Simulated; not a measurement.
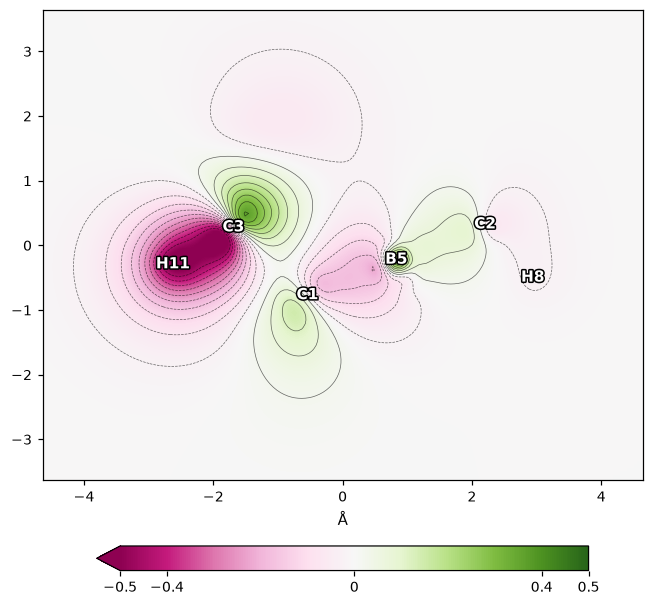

The picture shows: C₄H₁₀B (SMILES C[B+]CCC) (charge +1). The HOMO on the plane of atoms B5, C2 and H8 (values in Å⁻³ᐟ²; the overall sign is arbitrary).

Geometry: PBE0-D3(BJ)/def2-SVP.

All numbers below come from isolated molecule in a Gaussian basis; Kohn-Sham density functional theory, functional PBE0.

```yaml
atoms:
  - { symbol: C, position_ang: [-0.5629, -0.0936, 0.4989] }
  - { symbol: C, position_ang: [-0.8803, 2.7854, -0.0987] }
  - { symbol: C, position_ang: [0.7687, -0.7408, 0.0200] }
  - { symbol: C, position_ang: [1.9960, -0.1353, 0.6763] }
  - { symbol: B, position_ang: [-0.7158, 1.3466, 0.2075] }
  - { symbol: H, position_ang: [-0.6861, -0.2014, 1.5989] }
  - { symbol: H, position_ang: [-1.4509, -0.5913, 0.0515] }
  - { symbol: H, position_ang: [-1.8853, 3.1327, 0.2075] }
  - { symbol: H, position_ang: [-0.7623, 2.9596, -1.1852] }
  - { symbol: H, position_ang: [-0.1203, 3.3806, 0.4420] }
  - { symbol: H, position_ang: [0.6922, -1.8131, 0.2524] }
  - { symbol: H, position_ang: [0.8286, -0.6672, -1.0765] }
  - { symbol: H, position_ang: [1.9570, -0.2200, 1.7731] }
  - { symbol: H, position_ang: [2.9043, -0.6544, 0.3397] }
  - { symbol: H, position_ang: [2.1239, 0.9310, 0.4209] }
```

**What is the character of this orbital?**

It lies mainly on C3 (about 25 %), C4 (about 20 %), H11 (about 10 %), H15 (about 10 %), H13 (about 10 %) and H12 (about 10 %). Its energy is −13.96 eV.

The run behind this (15 atoms in its input) took 2.8 s on 2 threads of Intel Xeon 6975P-C (Granite Rapids). Command: `dft run input.yaml --threads 2 --pin off --max-ram 4350MiB --events-out events.jsonl --progress --plain --runs-dir runs`. The host was shared, and the program was a development build.
